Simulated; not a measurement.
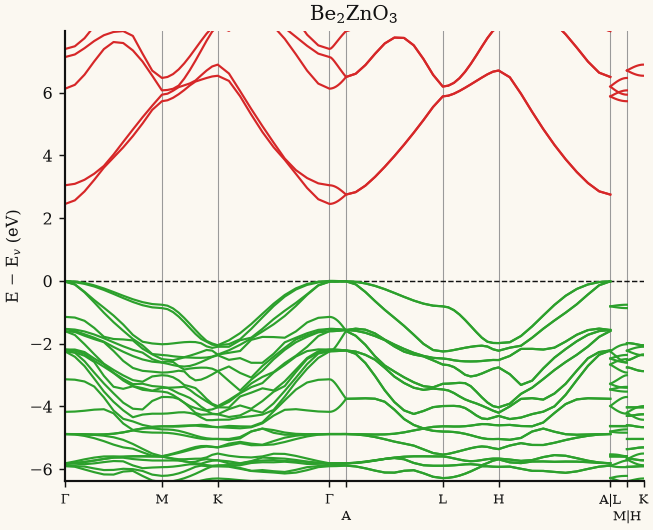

Band structure. Energies are counted from the top of the valence band.

Which Bravais lattice do the labels of the path belong to?

Answer. A hexagonal (primitive) lattice: the path Γ–M–K–Γ–A–L–H–A|L–M|H–K runs through the special points of its Brillouin zone.

Input of the run:

```
crystal:
  lattice:
    - [2.8732310943, 0.0, 0.0]
    - [-1.4366155471, 2.4882911186, 0.0]
    - [0.0, 0.0, 14.4872925749]
  atoms:
    - { symbol: Be, position: [0.3333333333, 0.6666666667, 0.177451144] }
    - { symbol: Be, position: [0.3333333333, 0.6666666667, 0.8264839208] }
    - { symbol: Be, position: [0.6666666667, 0.3333333333, 0.3264839208] }
    - { symbol: Be, position: [0.6666666667, 0.3333333333, 0.677451144] }
    - { symbol: Zn, position: [0.3333333333, 0.6666666667, 0.504207714] }
    - { symbol: Zn, position: [0.6666666667, 0.3333333333, 0.004207714] }
    - { symbol: O, position: [0.3333333333, 0.6666666667, 0.2890917172] }
    - { symbol: O, position: [0.3333333333, 0.6666666667, 0.6403924811] }
    - { symbol: O, position: [0.3333333333, 0.6666666667, 0.9373730231] }
    - { symbol: O, position: [0.6666666667, 0.3333333333, 0.1403924811] }
    - { symbol: O, position: [0.6666666667, 0.3333333333, 0.4373730231] }
    - { symbol: O, position: [0.6666666667, 0.3333333333, 0.7890917172] }
basis:
  ecutwfc: 420
kpoints:
  mp_grid: { grid: [12, 12, 2] }
  band_path:
    path:
      - [[0.0, 0.0, 0.0], [0.5, 0.0, 0.0], [0.33333333, 0.33333333, 0.0], [0.0, 0.0, 0.0], [0.0, 0.0, 0.5], [0.5, 0.0, 0.5], [0.33333333, 0.33333333, 0.5], [0.0, 0.0, 0.5]]
      - [[0.5, 0.0, 0.5], [0.5, 0.0, 0.0]]
      - [[0.33333333, 0.33333333, 0.5], [0.33333333, 0.33333333, 0.0]]
    npoints: 10
hamiltonian:
  xc: pbe
scf:
  occupations: { method: gaussian, width: 0.02 }
  n_extra_bands: 30
output:
  forces: true
  stress: true
  eigenvalues: true
  populations: true
  dos: { projected: true, de: 0.02, nscf_kmesh: { grid: [18, 18, 3] } }
  bader: false
  write_density: true
  write_potential: true
  elf: true
  volumetric_format: npy
```

Launched with:
```bash
dft run input.yaml --threads 1 --pin off --max-ram 2560MiB --backend cpu --events-out ev --progress --plain --runs-dir out
```

Read off the fundamental gap and say whether it is direct.

Answer. The material is gapped. The gap along this path is 2.46 eV and direct: both edges lie at Γ.

What are the direct gaps at K, A and Γ?

Answer. The direct gaps are 8.59 eV at K, 2.77 eV at A and 2.46 eV at Γ.

How much do the top valence band and the lowest conduction band disperse along the path?

Answer. The top valence band spans 2.0 eV and the lowest conduction band 4.3 eV.

The structure is an invented one, so it need not be a known or stable phase.

Time and hardware: the PBE single point behind this (12 atoms in its input) took 2 min of wall time on one thread of Arm Neoverse V2, with a peak memory of 0.6 GiB. The host was shared with other jobs. The program was a development build.
